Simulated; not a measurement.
## Molecular dynamics, with input and output: AlSiH$_{6}$ClO$_{2}$ (part 1 of 5)

System: AlSiH$_{6}$ClO$_{2}$.
Method: RHF/6-31G*.

It belongs to a series of runs on one base structure; here: dynamics from the highest image of the converged band. Figures and captions count atoms from 1; the log counts them from 0 in places.

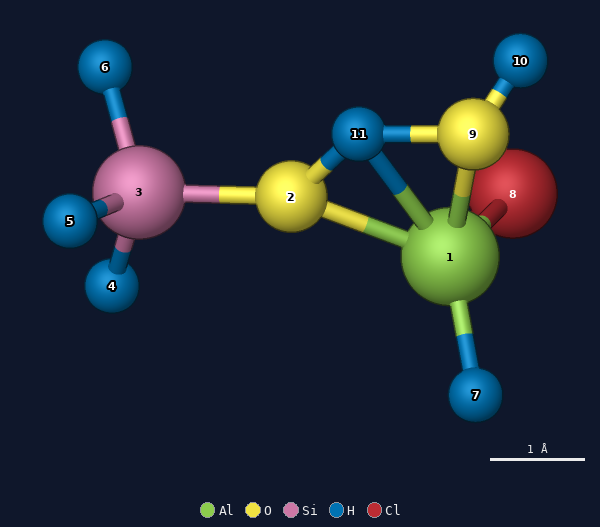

Fig. 1: The input geometry (ball-and-stick view, seen at a tilt; atoms are numbered from 1 in the order of the input). Sticks mark near contacts.

Input:
```yaml
crystal:
  periodic: [false, false, false]
  atoms:
    - { symbol: Al, position_ang: [-0.188353, 0.347919, 0.028677] }
    - { symbol: O, position_ang: [-0.710188, 0.241829, 1.810537] }
    - { symbol: Si, position_ang: [-1.386461, -0.608707, 3.068527] }
    - { symbol: H, position_ang: [-1.646031, -1.979089, 2.606541] }
    - { symbol: H, position_ang: [-0.452765, -0.622481, 4.204878] }
    - { symbol: H, position_ang: [-2.641109, 0.043051, 3.475041] }
    - { symbol: H, position_ang: [1.079109, -0.484587, -0.361249] }
    - { symbol: Cl, position_ang: [-1.875836, 0.304756, -1.276043] }
    - { symbol: O, position_ang: [0.052944, 2.04234, 0.709661] }
    - { symbol: H, position_ang: [-0.403407, 2.809726, 0.390214] }
    - { symbol: H, position_ang: [-0.434506, 1.379446, 1.649115] }
basis:
  gaussian: { orbitals: "6-31G*" }
hamiltonian:
  xc: hf
md:
  timestep: 0.5
  n_steps: 200
  ensemble: nve
  temperature: 100.0
  initial_velocities: maxwell_boltzmann
  seed: 4842
```

Run as:
```bash
dft run input.yaml --threads 2 --pin off --max-ram 3072MiB --backend cpu --events-out ev --progress --plain --runs-dir out
```

What the program printed:
```
Engine: dft, aarch64-unknown-linux-gnu
Functional definition: HF
  exchange = exact_x
  correlation = 0
1009 factors; integrals over basis functions are off by at most 6.5e-4 eV
mean field evaluation 1: about -31117.5402 eV, gradient 4.1e1 eV
mean field evaluation 2: about -31117.6095 eV, gradient 4.1e1 eV
mean field evaluation 4: about -31121.0767 eV, gradient 3.0e0 eV
mean field evaluation 8: about -31121.1117 eV, gradient 2.1e-1 eV
mean field -31121.11184839 eV, -1143.6797657810 hartree, gradient 5.6e-5 eV, S^2 0.000000; 0 other end points of the search recorded, 0 dependent functions left out
the calculation of the forces begins
reference -31121.11184839 eV, -1143.6797657810 hartree; 33, 33 occupied and 66, 66 virtual orbitals, 1009 factors
md step     0: t =     0.00 fs  T =   100.0 K  F+E_penalty+E_count = -31121.11184839 eV  E_kin = 0.116334 eV  conserved = -31120.99551439 eV  (34 SCF iters)
these checks for a lower state are left out or cut short: starts, cluster_reference, orbital_swaps, neighbouring_geometries, increment
1009 factors; integrals over basis functions are off by at most 6.3e-4 eV
mean field evaluation 16: about -31121.1084 eV, gradient 1.1e-3 eV
mean field -31121.10841391 eV, -1143.6796395664 hartree, gradient 1.3e-5 eV, S^2 0.000000; 0 other end points of the search recorded, 0 dependent functions left out
the calculation of the forces begins
reference -31121.10841391 eV, -1143.6796395664 hartree; 33, 33 occupied and 66, 66 virtual orbitals, 1009 factors
md step     1: t =     0.50 fs  T =    97.1 K  F+E_penalty+E_count = -31121.10841391 eV  E_kin = 0.112922 eV  conserved = -31120.99549204 eV  (26 SCF iters)
[... from here on the SCF iterations and repeated set-up lines of each step are left out, up to the last step ...]
md step     2: t =     1.00 fs  T =    88.8 K  F+E_penalty+E_count = -31121.09869890 eV  E_kin = 0.103315 eV  conserved = -31120.99538374 eV  (26 SCF iters)
md step     3: t =     1.50 fs  T =    76.7 K  F+E_penalty+E_count = -31121.08449327 eV  E_kin = 0.089281 eV  conserved = -31120.99521198 eV  (26 SCF iters)
md step     4: t =     2.00 fs  T =    63.2 K  F+E_penalty+E_count = -31121.06855609 eV  E_kin = 0.073536 eV  conserved = -31120.99501985 eV  (26 SCF iters)
md step     5: t =     2.50 fs  T =    50.8 K  F+E_penalty+E_count = -31121.05394207 eV  E_kin = 0.059086 eV  conserved = -31120.99485578 eV  (26 SCF iters)
md step     6: t =     3.00 fs  T =    41.7 K  F+E_penalty+E_count = -31121.04324629 eV  E_kin = 0.048488 eV  conserved = -31120.99475858 eV  (26 SCF iters)
md step     7: t =     3.50 fs  T =    37.2 K  F+E_penalty+E_count = -31121.03800800 eV  E_kin = 0.043263 eV  conserved = -31120.99474517 eV  (26 SCF iters)
md step     8: t =     4.00 fs  T =    37.5 K  F+E_penalty+E_count = -31121.03844756 eV  E_kin = 0.043639 eV  conserved = -31120.99480875 eV  (25 SCF iters)
md step     9: t =     4.50 fs  T =    41.8 K  F+E_penalty+E_count = -31121.04357120 eV  E_kin = 0.048647 eV  conserved = -31120.99492414 eV  (26 SCF iters)
md step    10: t =     5.00 fs  T =    48.6 K  F+E_penalty+E_count = -31121.05155695 eV  E_kin = 0.056499 eV  conserved = -31120.99505812 eV  (26 SCF iters)
md step    11: t =     5.50 fs  T =    55.9 K  F+E_penalty+E_count = -31121.06026471 eV  E_kin = 0.065085 eV  conserved = -31120.99517981 eV  (26 SCF iters)
md step    12: t =     6.00 fs  T =    62.3 K  F+E_penalty+E_count = -31121.06771700 eV  E_kin = 0.072450 eV  conserved = -31120.99526676 eV  (26 SCF iters)
md step    13: t =     6.50 fs  T =    66.3 K  F+E_penalty+E_count = -31121.07245671 eV  E_kin = 0.077150 eV  conserved = -31120.99530684 eV  (26 SCF iters)
md step    14: t =     7.00 fs  T =    67.4 K  F+E_penalty+E_count = -31121.07375829 eV  E_kin = 0.078463 eV  conserved = -31120.99529494 eV  (26 SCF iters)
md step    15: t =     7.50 fs  T =    65.8 K  F+E_penalty+E_count = -31121.07172344 eV  E_kin = 0.076492 eV  conserved = -31120.99523136 eV  (26 SCF iters)
md step    16: t =     8.00 fs  T =    62.0 K  F+E_penalty+E_count = -31121.06728844 eV  E_kin = 0.072167 eV  conserved = -31120.99512134 eV  (25 SCF iters)
md step    17: t =     8.50 fs  T =    57.7 K  F+E_penalty+E_count = -31121.06214574 eV  E_kin = 0.067169 eV  conserved = -31120.99497666 eV  (26 SCF iters)
md step    18: t =     9.00 fs  T =    54.8 K  F+E_penalty+E_count = -31121.05855467 eV  E_kin = 0.063737 eV  conserved = -31120.99481723 eV  (26 SCF iters)
md step    19: t =     9.50 fs  T =    55.3 K  F+E_penalty+E_count = -31121.05902685 eV  E_kin = 0.064358 eV  conserved = -31120.99466854 eV  (33 SCF iters)
md step    20: t =    10.00 fs  T =    61.4 K  F+E_penalty+E_count = -31121.06592777 eV  E_kin = 0.071373 eV  conserved = -31120.99455466 eV  (33 SCF iters)
md step    21: t =    10.50 fs  T =    74.4 K  F+E_penalty+E_count = -31121.08109616 eV  E_kin = 0.086602 eV  conserved = -31120.99449426 eV  (33 SCF iters)
md step    22: t =    11.00 fs  T =    95.5 K  F+E_penalty+E_count = -31121.10556652 eV  E_kin = 0.111067 eV  conserved = -31120.99449945 eV  (33 SCF iters)
md step    23: t =    11.50 fs  T =   124.5 K  F+E_penalty+E_count = -31121.13939992 eV  E_kin = 0.144815 eV  conserved = -31120.99458518 eV  (33 SCF iters)
md step    24: t =    12.00 fs  T =   160.5 K  F+E_penalty+E_count = -31121.18149758 eV  E_kin = 0.186718 eV  conserved = -31120.99477975 eV  (34 SCF iters)
md step    25: t =    12.50 fs  T =   201.3 K  F+E_penalty+E_count = -31121.22924745 eV  E_kin = 0.234123 eV  conserved = -31120.99512449 eV  (33 SCF iters)
md step    26: t =    13.00 fs  T =   242.7 K  F+E_penalty+E_count = -31121.27802163 eV  E_kin = 0.282376 eV  conserved = -31120.99564593 eV  (33 SCF iters)
md step    27: t =    13.50 fs  T =   279.1 K  F+E_penalty+E_count = -31121.32095882 eV  E_kin = 0.324673 eV  conserved = -31120.99628600 eV  (33 SCF iters)
md step    28: t =    14.00 fs  T =   303.6 K  F+E_penalty+E_count = -31121.35002870 eV  E_kin = 0.353212 eV  conserved = -31120.99681642 eV  (33 SCF iters)
md step    29: t =    14.50 fs  T =   311.7 K  F+E_penalty+E_count = -31121.35950476 eV  E_kin = 0.362662 eV  conserved = -31120.99684260 eV  (34 SCF iters)
md step    30: t =    15.00 fs  T =   305.5 K  F+E_penalty+E_count = -31121.35147548 eV  E_kin = 0.355398 eV  conserved = -31120.99607722 eV  (34 SCF iters)
md step    31: t =    15.50 fs  T =   296.0 K  F+E_penalty+E_count = -31121.33922771 eV  E_kin = 0.344396 eV  conserved = -31120.99483197 eV  (33 SCF iters)
md step    32: t =    16.00 fs  T =   299.0 K  F+E_penalty+E_count = -31121.34191308 eV  E_kin = 0.347827 eV  conserved = -31120.99408593 eV  (34 SCF iters)
md step    33: t =    16.50 fs  T =   323.1 K  F+E_penalty+E_count = -31121.37049136 eV  E_kin = 0.375921 eV  conserved = -31120.99457049 eV  (34 SCF iters)
md step    34: t =    17.00 fs  T =   362.7 K  F+E_penalty+E_count = -31121.41776720 eV  E_kin = 0.421894 eV  conserved = -31120.99587339 eV  (34 SCF iters)
md step    35: t =    17.50 fs  T =   401.7 K  F+E_penalty+E_count = -31121.46430054 eV  E_kin = 0.467367 eV  conserved = -31120.99693384 eV  (34 SCF iters)
md step    36: t =    18.00 fs  T =   426.8 K  F+E_penalty+E_count = -31121.49361395 eV  E_kin = 0.496466 eV  conserved = -31120.99714833 eV  (34 SCF iters)
md step    37: t =    18.50 fs  T =   434.0 K  F+E_penalty+E_count = -31121.50153827 eV  E_kin = 0.504895 eV  conserved = -31120.99664362 eV  (34 SCF iters)
md step    38: t =    19.00 fs  T =   429.1 K  F+E_penalty+E_count = -31121.49506350 eV  E_kin = 0.499220 eV  conserved = -31120.99584312 eV  (34 SCF iters)
md step    39: t =    19.50 fs  T =   422.2 K  F+E_penalty+E_count = -31121.48625179 eV  E_kin = 0.491157 eV  conserved = -31120.99509457 eV  (34 SCF iters)
md step    40: t =    20.00 fs  T =   423.1 K  F+E_penalty+E_count = -31121.48676014 eV  E_kin = 0.492171 eV  conserved = -31120.99458961 eV  (33 SCF iters)
md step    41: t =    20.50 fs  T =   438.5 K  F+E_penalty+E_count = -31121.50455945 eV  E_kin = 0.510133 eV  conserved = -31120.99442688 eV  (34 SCF iters)
md step    42: t =    21.00 fs  T =   470.6 K  F+E_penalty+E_count = -31121.54216581 eV  E_kin = 0.547493 eV  conserved = -31120.99467290 eV  (33 SCF iters)
md step    43: t =    21.50 fs  T =   515.9 K  F+E_penalty+E_count = -31121.59556810 eV  E_kin = 0.600204 eV  conserved = -31120.99536363 eV  (34 SCF iters)
md step    44: t =    22.00 fs  T =   565.1 K  F+E_penalty+E_count = -31121.65388038 eV  E_kin = 0.657450 eV  conserved = -31120.99643001 eV  (34 SCF iters)
md step    45: t =    22.50 fs  T =   604.6 K  F+E_penalty+E_count = -31121.70086996 eV  E_kin = 0.703312 eV  conserved = -31120.99755791 eV  (34 SCF iters)
md step    46: t =    23.00 fs  T =   620.8 K  F+E_penalty+E_count = -31121.72033400 eV  E_kin = 0.722241 eV  conserved = -31120.99809295 eV  (33 SCF iters)
md step    47: t =    23.50 fs  T =   609.3 K  F+E_penalty+E_count = -31121.70618632 eV  E_kin = 0.708881 eV  conserved = -31120.99730520 eV  (33 SCF iters)
md step    48: t =    24.00 fs  T =   582.1 K  F+E_penalty+E_count = -31121.67246705 eV  E_kin = 0.677199 eV  conserved = -31120.99526805 eV  (33 SCF iters)
md step    49: t =    24.50 fs  T =   564.8 K  F+E_penalty+E_count = -31121.65060441 eV  E_kin = 0.657090 eV  conserved = -31120.99351453 eV  (33 SCF iters)
md step    50: t =    25.00 fs  T =   578.3 K  F+E_penalty+E_count = -31121.66649299 eV  E_kin = 0.672729 eV  conserved = -31120.99376439 eV  (34 SCF iters)
md step    51: t =    25.50 fs  T =   619.5 K  F+E_penalty+E_count = -31121.71642030 eV  E_kin = 0.720698 eV  conserved = -31120.99572266 eV  (33 SCF iters)
md step    52: t =    26.00 fs  T =   665.1 K  F+E_penalty+E_count = -31121.77117607 eV  E_kin = 0.773684 eV  conserved = -31120.99749185 eV  (33 SCF iters)
md step    53: t =    26.50 fs  T =   692.0 K  F+E_penalty+E_count = -31121.80294243 eV  E_kin = 0.805059 eV  conserved = -31120.99788383 eV  (34 SCF iters)
md step    54: t =    27.00 fs  T =   693.3 K  F+E_penalty+E_count = -31121.80368919 eV  E_kin = 0.806558 eV  conserved = -31120.99713117 eV  (34 SCF iters)
md step    55: t =    27.50 fs  T =   676.8 K  F+E_penalty+E_count = -31121.78331988 eV  E_kin = 0.787325 eV  conserved = -31120.99599450 eV  (33 SCF iters)
md step    56: t =    28.00 fs  T =   656.5 K  F+E_penalty+E_count = -31121.75877419 eV  E_kin = 0.763750 eV  conserved = -31120.99502423 eV  (33 SCF iters)
md step    57: t =    28.50 fs  T =   645.4 K  F+E_penalty+E_count = -31121.74521594 eV  E_kin = 0.750764 eV  conserved = -31120.99445240 eV  (34 SCF iters)
md step    58: t =    29.00 fs  T =   651.1 K  F+E_penalty+E_count = -31121.75182025 eV  E_kin = 0.757473 eV  conserved = -31120.99434769 eV  (25 SCF iters)
md step    59: t =    29.50 fs  T =   675.3 K  F+E_penalty+E_count = -31121.78029805 eV  E_kin = 0.785559 eV  conserved = -31120.99473920 eV  (33 SCF iters)
md step    60: t =    30.00 fs  T =   712.4 K  F+E_penalty+E_count = -31121.82440679 eV  E_kin = 0.828789 eV  conserved = -31120.99561776 eV  (34 SCF iters)
md step    61: t =    30.50 fs  T =   751.0 K  F+E_penalty+E_count = -31121.87044374 eV  E_kin = 0.873629 eV  conserved = -31120.99681460 eV  (33 SCF iters)
md step    62: t =    31.00 fs  T =   775.9 K  F+E_penalty+E_count = -31121.90045672 eV  E_kin = 0.902621 eV  conserved = -31120.99783585 eV  (34 SCF iters)
md step    63: t =    31.50 fs  T =   775.7 K  F+E_penalty+E_count = -31121.90027758 eV  E_kin = 0.902380 eV  conserved = -31120.99789787 eV  (33 SCF iters)
md step    64: t =    32.00 fs  T =   751.7 K  F+E_penalty+E_count = -31121.87101391 eV  E_kin = 0.874465 eV  conserved = -31120.99654908 eV  (33 SCF iters)
md step    65: t =    32.50 fs  T =   721.8 K  F+E_penalty+E_count = -31121.83432380 eV  E_kin = 0.839676 eV  conserved = -31120.99464782 eV  (33 SCF iters)
md step    66: t =    33.00 fs  T =   708.8 K  F+E_penalty+E_count = -31121.81863317 eV  E_kin = 0.824571 eV  conserved = -31120.99406264 eV  (34 SCF iters)
md step    67: t =    33.50 fs  T =   719.5 K  F+E_penalty+E_count = -31121.83251679 eV  E_kin = 0.837058 eV  conserved = -31120.99545860 eV  (33 SCF iters)
md step    68: t =    34.00 fs  T =   737.7 K  F+E_penalty+E_count = -31121.85551829 eV  E_kin = 0.858158 eV  conserved = -31120.99735981 eV  (33 SCF iters)
md step    69: t =    34.50 fs  T =   739.7 K  F+E_penalty+E_count = -31121.85863847 eV  E_kin = 0.860500 eV  conserved = -31120.99813847 eV  (33 SCF iters)
md step    70: t =    35.00 fs  T =   714.1 K  F+E_penalty+E_count = -31121.82827852 eV  E_kin = 0.830694 eV  conserved = -31120.99758455 eV  (33 SCF iters)
md step    71: t =    35.50 fs  T =   665.8 K  F+E_penalty+E_count = -31121.77095267 eV  E_kin = 0.774561 eV  conserved = -31120.99639199 eV  (34 SCF iters)
md step    72: t =    36.00 fs  T =   609.2 K  F+E_penalty+E_count = -31121.70396108 eV  E_kin = 0.708746 eV  conserved = -31120.99521532 eV  (33 SCF iters)
md step    73: t =    36.50 fs  T =   559.6 K  F+E_penalty+E_count = -31121.64533550 eV  E_kin = 0.650957 eV  conserved = -31120.99437846 eV  (33 SCF iters)
md step    74: t =    37.00 fs  T =   528.0 K  F+E_penalty+E_count = -31121.60823884 eV  E_kin = 0.614237 eV  conserved = -31120.99400160 eV  (27 SCF iters)
md step    75: t =    37.50 fs  T =   519.6 K  F+E_penalty+E_count = -31121.59860511 eV  E_kin = 0.604459 eV  conserved = -31120.99414584 eV  (26 SCF iters)
md step    76: t =    38.00 fs  T =   532.3 K  F+E_penalty+E_count = -31121.61404456 eV  E_kin = 0.619207 eV  conserved = -31120.99483776 eV  (34 SCF iters)
md step    77: t =    38.50 fs  T =   556.7 K  F+E_penalty+E_count = -31121.64365379 eV  E_kin = 0.647674 eV  conserved = -31120.99597962 eV  (34 SCF iters)
md step    78: t =    39.00 fs  T =   578.4 K  F+E_penalty+E_count = -31121.67006129 eV  E_kin = 0.672869 eV  conserved = -31120.99719262 eV  (33 SCF iters)
md step    79: t =    39.50 fs  T =   582.9 K  F+E_penalty+E_count = -31121.67584998 eV  E_kin = 0.678101 eV  conserved = -31120.99774912 eV  (34 SCF iters)
md step    80: t =    40.00 fs  T =   565.4 K  F+E_penalty+E_count = -31121.65468524 eV  E_kin = 0.657738 eV  conserved = -31120.99694683 eV  (34 SCF iters)
md step    81: t =    40.50 fs  T =   537.8 K  F+E_penalty+E_count = -31121.62073652 eV  E_kin = 0.625666 eV  conserved = -31120.99507020 eV  (33 SCF iters)
md step    82: t =    41.00 fs  T =   523.5 K  F+E_penalty+E_count = -31121.60282832 eV  E_kin = 0.609018 eV  conserved = -31120.99380987 eV  (33 SCF iters)
md step    83: t =    41.50 fs  T =   537.2 K  F+E_penalty+E_count = -31121.61951305 eV  E_kin = 0.624928 eV  conserved = -31120.99458459 eV  (25 SCF iters)
md step    84: t =    42.00 fs  T =   569.6 K  F+E_penalty+E_count = -31121.65930538 eV  E_kin = 0.662696 eV  conserved = -31120.99660895 eV  (33 SCF iters)
md step    85: t =    42.50 fs  T =   596.3 K  F+E_penalty+E_count = -31121.69162303 eV  E_kin = 0.693646 eV  conserved = -31120.99797692 eV  (34 SCF iters)
md step    86: t =    43.00 fs  T =   598.5 K  F+E_penalty+E_count = -31121.69415372 eV  E_kin = 0.696264 eV  conserved = -31120.99788978 eV  (33 SCF iters)
md step    87: t =    43.50 fs  T =   575.2 K  F+E_penalty+E_count = -31121.66596225 eV  E_kin = 0.669112 eV  conserved = -31120.99685020 eV  (33 SCF iters)
md step    88: t =    44.00 fs  T =   538.0 K  F+E_penalty+E_count = -31121.62148460 eV  E_kin = 0.625858 eV  conserved = -31120.99562629 eV  (34 SCF iters)
md step    89: t =    44.50 fs  T =   502.4 K  F+E_penalty+E_count = -31121.57916652 eV  E_kin = 0.584494 eV  conserved = -31120.99467243 eV  (34 SCF iters)
md step    90: t =    45.00 fs  T =   481.2 K  F+E_penalty+E_count = -31121.55391585 eV  E_kin = 0.559750 eV  conserved = -31120.99416560 eV  (27 SCF iters)
md step    91: t =    45.50 fs  T =   481.0 K  F+E_penalty+E_count = -31121.55374383 eV  E_kin = 0.559561 eV  conserved = -31120.99418258 eV  (26 SCF iters)
md step    92: t =    46.00 fs  T =   501.6 K  F+E_penalty+E_count = -31121.57830410 eV  E_kin = 0.583542 eV  conserved = -31120.99476224 eV  (25 SCF iters)
md step    93: t =    46.50 fs  T =   535.2 K  F+E_penalty+E_count = -31121.61841589 eV  E_kin = 0.622580 eV  conserved = -31120.99583605 eV  (34 SCF iters)
md step    94: t =    47.00 fs  T =   567.8 K  F+E_penalty+E_count = -31121.65758285 eV  E_kin = 0.660502 eV  conserved = -31120.99708062 eV  (33 SCF iters)
md step    95: t =    47.50 fs  T =   584.3 K  F+E_penalty+E_count = -31121.67752570 eV  E_kin = 0.679692 eV  conserved = -31120.99783408 eV  (33 SCF iters)
md step    96: t =    48.00 fs  T =   576.8 K  F+E_penalty+E_count = -31121.66844065 eV  E_kin = 0.671070 eV  conserved = -31120.99737088 eV  (33 SCF iters)
md step    97: t =    48.50 fs  T =   553.0 K  F+E_penalty+E_count = -31121.63908508 eV  E_kin = 0.643346 eV  conserved = -31120.99573940 eV  (32 SCF iters)
md step    98: t =    49.00 fs  T =   533.2 K  F+E_penalty+E_count = -31121.61464412 eV  E_kin = 0.620329 eV  conserved = -31120.99431504 eV  (34 SCF iters)
md step    99: t =    49.50 fs  T =   534.4 K  F+E_penalty+E_count = -31121.61625055 eV  E_kin = 0.621691 eV  conserved = -31120.99455943 eV  (33 SCF iters)
md step   100: t =    50.00 fs  T =   554.0 K  F+E_penalty+E_count = -31121.64054892 eV  E_kin = 0.644445 eV  conserved = -31120.99610379 eV  (34 SCF iters)
md step   101: t =    50.50 fs  T =   573.7 K  F+E_penalty+E_count = -31121.66471590 eV  E_kin = 0.667391 eV  conserved = -31120.99732500 eV  (33 SCF iters)
md step   102: t =    51.00 fs  T =   577.6 K  F+E_penalty+E_count = -31121.66934310 eV  E_kin = 0.671936 eV  conserved = -31120.99740736 eV  (33 SCF iters)
md step   103: t =    51.50 fs  T =   562.7 K  F+E_penalty+E_count = -31121.65131389 eV  E_kin = 0.654590 eV  conserved = -31120.99672378 eV  (33 SCF iters)
md step   104: t =    52.00 fs  T =   536.2 K  F+E_penalty+E_count = -31121.61970800 eV  E_kin = 0.623827 eV  conserved = -31120.99588144 eV  (33 SCF iters)
md step   105: t =    52.50 fs  T =   508.8 K  F+E_penalty+E_count = -31121.58702934 eV  E_kin = 0.591851 eV  conserved = -31120.99517823 eV  (33 SCF iters)
md step   106: t =    53.00 fs  T =   489.5 K  F+E_penalty+E_count = -31121.56416100 eV  E_kin = 0.569455 eV  conserved = -31120.99470620 eV  (34 SCF iters)
md step   107: t =    53.50 fs  T =   484.7 K  F+E_penalty+E_count = -31121.55841019 eV  E_kin = 0.563858 eV  conserved = -31120.99455244 eV  (26 SCF iters)
md step   108: t =    54.00 fs  T =   496.1 K  F+E_penalty+E_count = -31121.57195522 eV  E_kin = 0.577123 eV  conserved = -31120.99483174 eV  (26 SCF iters)
md step   109: t =    54.50 fs  T =   519.7 K  F+E_penalty+E_count = -31121.60015542 eV  E_kin = 0.604561 eV  conserved = -31120.99559460 eV  (33 SCF iters)
md step   110: t =    55.00 fs  T =   545.3 K  F+E_penalty+E_count = -31121.63108841 eV  E_kin = 0.634401 eV  conserved = -31120.99668752 eV  (36 SCF iters)
md step   111: t =    55.50 fs  T =   559.4 K  F+E_penalty+E_count = -31121.64840125 eV  E_kin = 0.650767 eV  conserved = -31120.99763422 eV  (32 SCF iters)
```

The run behind this (11 atoms in its input) took 4.9 min on 2 threads of Arm Neoverse V1, with a peak memory of 0.2 GiB. The host was shared, so the time is rough. The program was a development build.
